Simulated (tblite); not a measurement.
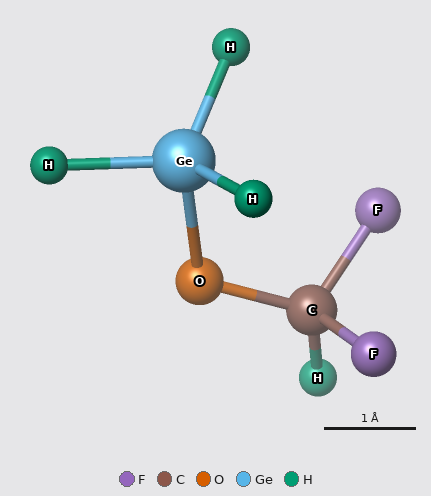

Figure 1. The input geometry (ball-and-stick view, seen at a tilt). Sticks mark near contacts.

# Dissociation calculation of CH₄F₂GeO

CH₄F₂GeO, SMILES FC(F)[O][GeH3], computed with GFN2-xTB, R-SCC, ddCOSMO solvent (tblite 0.8.0).

The geometry comes from this level: GFN2-xTB.

**Input (xtb_job.py)**
```python
# GFN2-xTB bond snapping energies
import json
import numpy as np
from tblite.interface import Calculator
from rdkit import Chem

mol = Chem.MolFromMolFile("molecule.sdf", removeHs=False, sanitize=False)
symbols = [a.GetSymbol() for a in mol.GetAtoms()]
numbers = np.array([a.GetAtomicNum() for a in mol.GetAtoms()])
positions = mol.GetConformer().GetPositions() / 0.52917721

def run(atoms, charge, uhf):
    calc = Calculator("GFN2-xTB", numbers[atoms], positions[atoms], charge=charge, uhf=uhf)
    calc.set("verbosity", 0)
    calc.add("ddX-solvation", 37.5, "cosmo")
    return calc.singlepoint()

res = run(list(range(len(numbers))), 0, 0)
a, b = [0, 1, 2, 3, 4, 5, 7, 8], [6]  # atoms on either side of the bond
channels = [[0, 1, 0, 1], [1, 0, -1, 0]]  # charge and unpaired electrons of a, then of b
print(f"whole molecule: E = {res.get('energy'):.8f} Eh")
print("fragment a:", " ".join(symbols[i] for i in a), "  fragment b:", " ".join(symbols[i] for i in b))
de = []
for qa, na, qb, nb in channels:
    ea, eb = run(a, qa, na).get("energy"), run(b, qb, nb).get("energy")
    de.append(float(ea + eb - res.get("energy")))
    print(f"a({qa:+d}, {na}) + b({qb:+d}, {nb}): E(a) = {ea:.6f}, E(b) = {eb:.6f} Eh, snapping energy {de[-1] * 27.211386:.3f} eV")
out = {k: np.asarray(res.get(k)).tolist() for k in ("energy", "gradient", "charges", "dipole", "orbital-energies", "orbital-occupations")}
out.update(symbols=symbols, positions=(positions * 0.529177210903).tolist(), snap=de)
json.dump(out, open("results.json", "w"))
```

**File molecule.sdf**
```

     RDKit          3D

  9  8  0  0  0  0  0  0  0  0999 V2000
    1.3320   -0.5017    1.2262 F   0  0  0  0  0  0  0  0  0  0  0  0
    1.2705   -0.2813   -0.1186 C   0  0  0  0  0  0  0  0  0  0  0  0
    1.4190    1.0734   -0.2216 F   0  0  0  0  0  0  0  0  0  0  0  0
    0.1300   -0.6837   -0.6258 O   0  0  0  0  0  0  0  0  0  0  0  0
   -1.3435    0.1734    0.0016 Ge  0  0  0  0  0  4  0  0  0  0  0  0
    2.1462   -0.7588   -0.5833 H   0  0  0  0  0  0  0  0  0  0  0  0
   -2.3676   -0.6456   -0.7027 H   0  0  0  0  0  0  0  0  0  0  0  0
   -1.2510    1.5909   -0.4655 H   0  0  0  0  0  0  0  0  0  0  0  0
   -1.3356    0.0334    1.4896 H   0  0  0  0  0  0  0  0  0  0  0  0
  2  1  1  0
  3  2  1  0
  4  2  1  0
  5  4  1  0
  6  2  1  0
  7  5  1  0
  8  5  1  0
  9  5  1  0
M  END
$$$$
```

Hardware: 1 thread of AMD EPYC (Zen 3), 189 GiB of memory available, shared host.

Command:
```bash
python xtb_job.py
```

**Log**
```
whole molecule: E = -19.67973929 Eh
fragment a: F C F O Ge H H H   fragment b: H
a(+0, 1) + b(+0, 1): E(a) = -19.124061, E(b) = -0.393483 Eh, snapping energy 4.414 eV
a(+1, 0) + b(-1, 0): E(a) = -18.720681, E(b) = -0.806242 Eh, snapping energy 4.158 eV
```

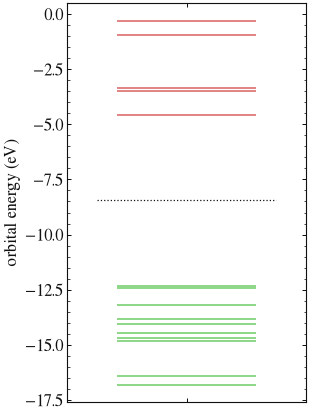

Figure 2. Orbital energies near the frontier; the dotted line parts filled from empty levels, and levels within 0.02 eV of each other stand side by side. Highest filled −12.33 eV, lowest empty −4.56 eV, 7.77 eV apart.

**Summary**

- outcome: converged
- total energy: −19.679739 hartree
- basis functions: 29
- largest force: 0.315 eV/Å
- HOMO: −12.33 eV
- LUMO: −4.56 eV
- dipole moment: 1.46 D
- wall time: 1.5 s
- peak memory: 0.069 GiB
